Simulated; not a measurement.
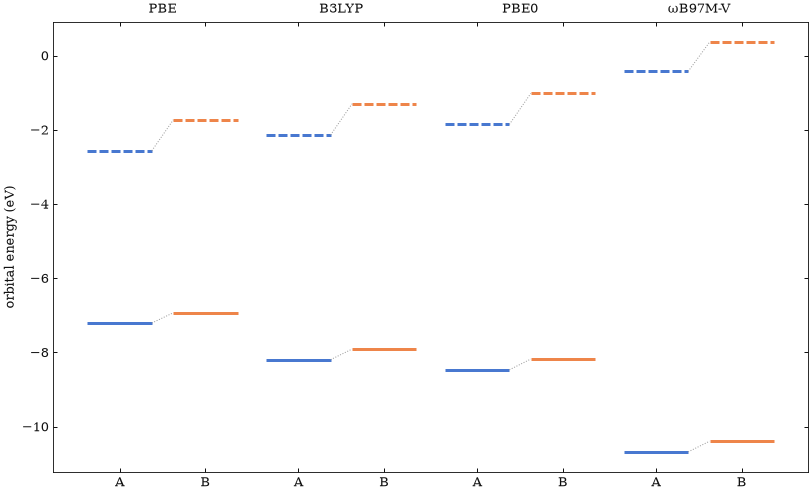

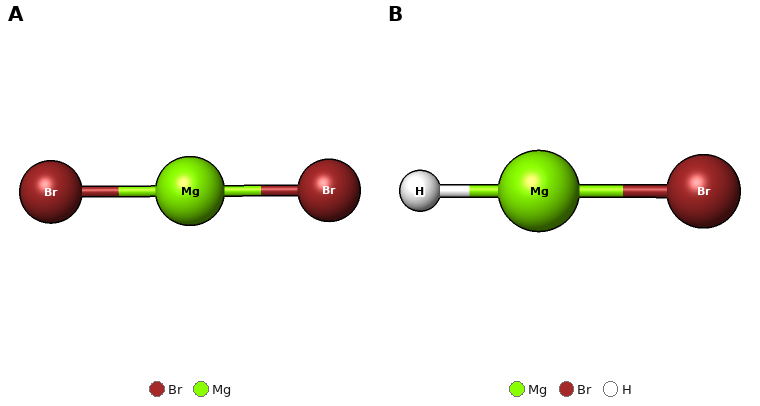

One change: A, MgBr₂ (SMILES [Br][Mg][Br]), becomes B, MgHBr (SMILES [MgH][Br]). Br on Mg is replaced by H. HOMO (solid) and LUMO (dashed) computed in def2-TZVPP at PBE0-D4/def2-TZVP geometries, both minima by their frequencies, gas phase. Empty levels above zero depend strongly on the basis.

### What does the change do to HOMO and LUMO?

PBE: the HOMO rises by 0.28 eV, the LUMO rises by 0.83 eV, and the separation goes from 4.64 to 5.20 eV. B3LYP: the HOMO rises by 0.28 eV, the LUMO rises by 0.84 eV, and the separation goes from 6.06 to 6.61 eV. PBE0: the HOMO rises by 0.29 eV, the LUMO rises by 0.84 eV, and the separation goes from 6.61 to 7.16 eV. ωB97M-V: the HOMO rises by 0.29 eV, the LUMO rises by 0.79 eV, and the separation goes from 10.25 to 10.76 eV.

### Do the functionals agree on the effect?

They agree on the direction for both levels; the HOMO shift lies between 0.28 and 0.29 eV and the LUMO shift between 0.79 and 0.84 eV, while the separations themselves differ by up to 5.6 eV between functionals.
